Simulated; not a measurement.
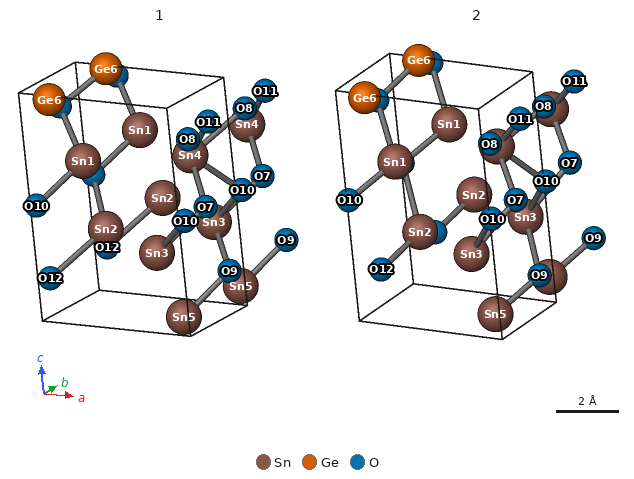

Two geometries of crystalline Sn5GeO6 (a generated structure, set up in P1) (coarse preliminary run), drawn at one scale. One is the start of a relaxation, the other its converged end. Style: ball-and-stick. Shown: the cell of the calculation, reduced to other axes, repeated 1 × 2 × 1 with one cell outlined, slightly off an axis. Lengths and directions refer to the drawn axes.

Computed with an electronic-structure code, DFT PBE, scalar-relativistic, plane waves, PAW. (plane-wave cutoff 420 eV; k-point mesh 4 × 4 × 4; occupations gaussian; smearing width 0.1 eV; no spin polarisation; cell and atoms relaxed; force threshold 0.025 eV/Å; at most 60 steps)

### Which of the two is the end point?

Structure 1 is the relaxed one. The energy falls by 2.060 eV per cell of the calculation in 15 accepted moves (19 points after the start). Largest force component: 2.3 eV/Å at the start, 0.012 eV/Å at the end. The pressure goes from 5.38 to −0.03 GPa. The line search rejected the trial steps at points 11, 13 of the run. At 2 points the geometry stayed and the basis and grid were re-selected for the new cell (energy shift of 30.2 meV per cell of the calculation at most each time). The largest move relative to the cell is that of O12, 0.58 Å roughly along [−3 −1 −1]. Largest moves by element: O 0.58 Å, Sn 0.28 Å, Ge 0.05 Å. Cell: a 4.931 → 5.087 Å (+3.2 %), b 5.372 → 5.454 Å (+1.5 %), c 8.542 → 8.672 Å (+1.5 %), α 106.2° → 110.8°, β 91.7° → 89.8°, γ 91.6° → 90.0°. Volume +3.6 %. Among the contacts that change: Sn2–O12 2.000 → 2.496 Å, Sn2–O10 2.689 → 2.266 Å, Ge6–O9 2.323 → 2.701 Å, Sn4–O8 2.105 → 2.373 Å. Bond angles that change, for instance: O11–Ge6–O12 130.0° → 109.4°, Sn2–O12–Ge6 130.5° → 111.8°, Sn2–O7–Sn3 88.6° → 106.8°. The space group stays P1 (No. 1).

Limits of the set-up: layers or molecules are held without a dispersion correction, so their spacing is unreliable.

The PBE cell relaxation behind this (12 atoms in its input) took 5.9 min of wall time on 4 threads of Arm Neoverse V1, with a peak memory of 0.92 GiB. The command was `dft run input.yaml --threads 4 --pin off --max-ram 8192MiB --backend cpu --events-out ev --progress --plain --runs-dir out`. The host was shared, so the time is rough. The program was a development build.
